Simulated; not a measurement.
# Re/AlN/Re, plane by plane

A film of AlN between Re on both sides, with empty space beyond the electrodes. The picture shows the structure after relaxing the atoms with PBE.

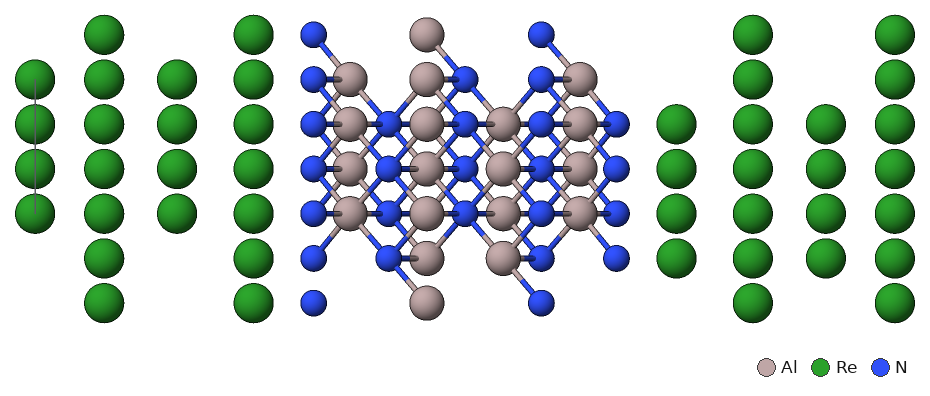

AlN has the rock-salt structure here. Left to right the picture shows four planes of Re, nine planes that each hold Al or N, and four planes of Re. From its first to its last plane the AlN film measures 9.38 Å. On both sides the electrode's nearest plane stands 1.86 Å away. To share one net in the plane, the materials are stretched (+) or compressed (−) along the interface: AlN by −3.8 %.

```
plane  atoms  distance to the next (Å)
    1   1 Re                      2.14
    2   1 Re                      2.26
    3   1 Re                      2.37
    4   1 Re                      1.86
    5    1 N                      1.13
    6   1 Al                      1.20
    7    1 N                      1.18
    8   1 Al                      1.18
    9    1 N                      1.18
   10   1 Al                      1.18
   11    1 N                      1.20
   12   1 Al                      1.13
   13    1 N                      1.86
   14   1 Re                      2.36
   15   1 Re                      2.26
   16   1 Re                      2.14
   17   1 Re
```

Cost of the run (relaxation of atoms, PBE, Al4Re8N5, 17 atoms, k-mesh 12×12×1, cutoff 420 eV): 1.9 min of wall time on 4 threads of Arm Neoverse V1, shared host.
